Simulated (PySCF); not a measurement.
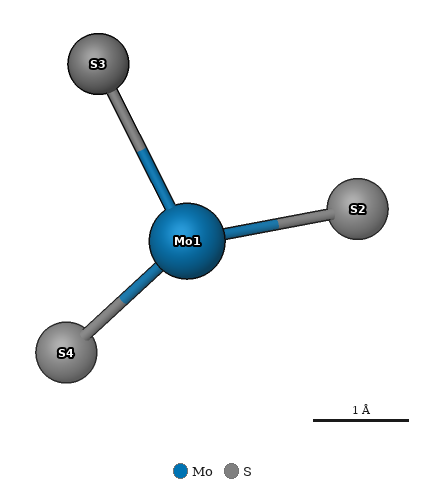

*The structure as given in the input (ball-and-stick view, seen at an oblique angle; atoms are numbered from 1 in the order of the input). Sticks mark near contacts.*

Bond lengths as drawn: Mo–S 2.11 Å.

## MoS3: single-point calculation

MoS3, computed with RKS-based PBE0, Mo def2-SVP with ECP28, S def2-SVP; non-relativistic Hamiltonian with a scalar-relativistic core potential; density fitting (PySCF 2.14.0).

### Input file
```python
from pyscf import gto, scf, dft
mol = gto.M(atom='''
Mo    -0.000000    -0.000000     0.368656
S      1.975214    -0.000021    -0.377208
S     -0.987589     1.710595    -0.377208
S     -0.987625    -1.710575    -0.377208''',
    basis={'Mo': 'def2-SVP', 'S': 'def2-SVP'},
    ecp={'Mo': 'def2-SVP'},
    charge=0, spin=0)
mf = dft.RKS(mol, xc='PBE0')
mf.grids.atom_grid = (50, 194)
aux = {'Mo': 'def2-universal-JKFIT', 'S': 'def2-universal-JKFIT'}
mf = mf.density_fit(auxbasis=aux)
mf.conv_tol = 1e-08
mf.diis_space = 10
mf.max_cycle = 60
mf.init_guess = 'minao'
mf.verbose = 4
mf.kernel()
```

The script is an equivalent of the set-up of the self-consistent field. The run itself was carried out by a driver, which started from the orbitals of the step before it where there was one and computed the further properties.

Launched with:
```bash
OMP_NUM_THREADS=2 python axn.py task.json out
```

### The program's output
```
init E= -1254.59240708943
  HOMO = -0.470866622363211  LUMO = -0.391552597920102  gap/eV = 2.15824
cycle= 1 E= -1261.98591670835  delta_E= -7.39  |g|= 0.47  |ddm|= 3.56
  HOMO = -0.202650273682641  LUMO = -0.14516786602456  gap/eV = 1.56418
cycle= 2 E= -1262.00341641129  delta_E= -0.0175  |g|= 0.429  |ddm|= 1.12
  HOMO = -0.250528549109057  LUMO = -0.156384889657355  gap/eV = 2.56178
cycle= 3 E= -1262.04126393119  delta_E= -0.0378  |g|= 0.165  |ddm|= 0.524
  HOMO = -0.253157786653594  LUMO = -0.172635345743282  gap/eV = 2.19113
cycle= 4 E= -1262.04158123684  delta_E= -0.000317  |g|= 0.164  |ddm|= 0.25
  HOMO = -0.255408583696591  LUMO = -0.166920269679571  gap/eV = 2.40789
cycle= 5 E= -1262.04809504848  delta_E= -0.00651  |g|= 0.0126  |ddm|= 0.131
  HOMO = -0.255019734427993  LUMO = -0.166358873776885  gap/eV = 2.41258
cycle= 6 E= -1262.04814052217  delta_E= -4.55e-05  |g|= 0.00121  |ddm|= 0.0169
  HOMO = -0.255028553176845  LUMO = -0.166247399112355  gap/eV = 2.41586
cycle= 7 E= -1262.04814170471  delta_E= -1.18e-06  |g|= 0.00107  |ddm|= 0.00443
  HOMO = -0.255058972879087  LUMO = -0.166240395561471  gap/eV = 2.41688
cycle= 8 E= -1262.04814187472  delta_E= -1.7e-07  |g|= 0.000975  |ddm|= 0.00265
  HOMO = -0.255080324047615  LUMO = -0.166236708777583  gap/eV = 2.41756
cycle= 9 E= -1262.04814224683  delta_E= -3.72e-07  |g|= 7.77e-05  |ddm|= 0.00142
  HOMO = -0.255085245314657  LUMO = -0.166227659354286  gap/eV = 2.41794
cycle= 10 E= -1262.04814225165  delta_E= -4.82e-09  |g|= 7.49e-06  |ddm|= 0.000267
  HOMO = -0.255084603446603  LUMO = -0.166226005017257  gap/eV = 2.41797
```

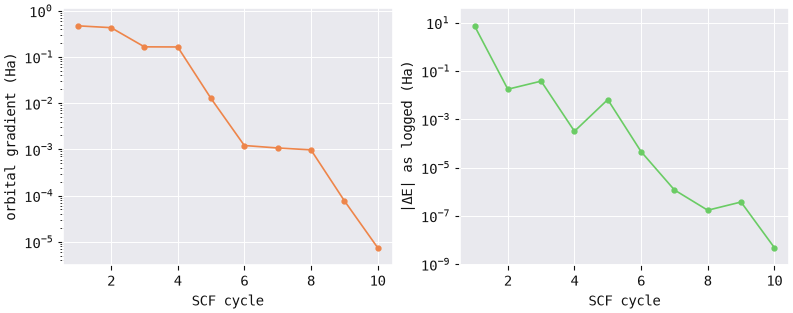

*Convergence of the self-consistent field: orbital gradient and size of the energy change against the SCF cycle.*

The residual falls at every step.

```
Extra cycle  E= -1262.04814225161  delta_E= 3.55e-11  |g|= 1.87e-05  |ddm|= 2.9e-05
converged SCF energy = -1262.04814225161
```

### Results in brief

- outcome: converged
- SCF energy: −1262.048142 hartree
- hardware: 2 threads of Arm Neoverse V1, 112 GiB of memory available, shared host
- wall time: 3.9 s (CPU time 6.6 s)
- peak memory: 0.3 GiB

### Notes

The run takes a singlet; with an open-shell metal another spin state may lie lower.
